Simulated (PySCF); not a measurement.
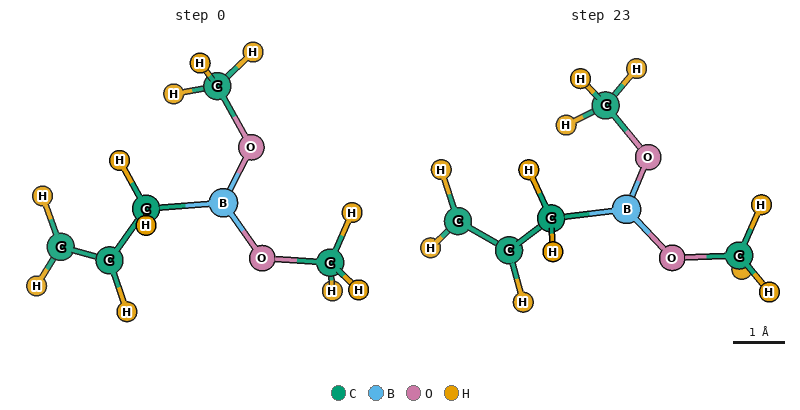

The structure of C₅H₁₁BO₂ before (left) and after (right) a relaxation, at one scale.

Style: ball-and-stick. Shown face on.

The start comes from GFN2-xTB.

Method: PBE0-D3(BJ)/def2-SVP geometry optimisation, gas phase in PySCF 2.14.0, density-fitted response routines. 

### Describe what moved and what it gained.

After 23 geometry steps the energy has fallen by 2.07 kcal/mol. The largest force component goes from 0.64 to 0.019 eV/Å. The atom that moves furthest after the best rigid fit is an H atom (0.78 Å). By element the largest moves are H 0.78 Å, C 0.54 Å, O 0.33 Å, B 0.18 Å. Some distances before and after: B–C 1.613 → 1.587 Å, C–H 1.079 → 1.095 Å, C–C 1.321 → 1.336 Å, C–H 1.094 → 1.103 Å. Among the angles between lasting bonds that change: B–O–C 123.6° → 121.3°, C–C–H 120.3° → 118.3°, O–C–H 109.2° → 111.2°. Among other motions, groups turn about B–C by about 30°, C–O by about 25°. The run took roughly 7 core-minutes on a shared host.
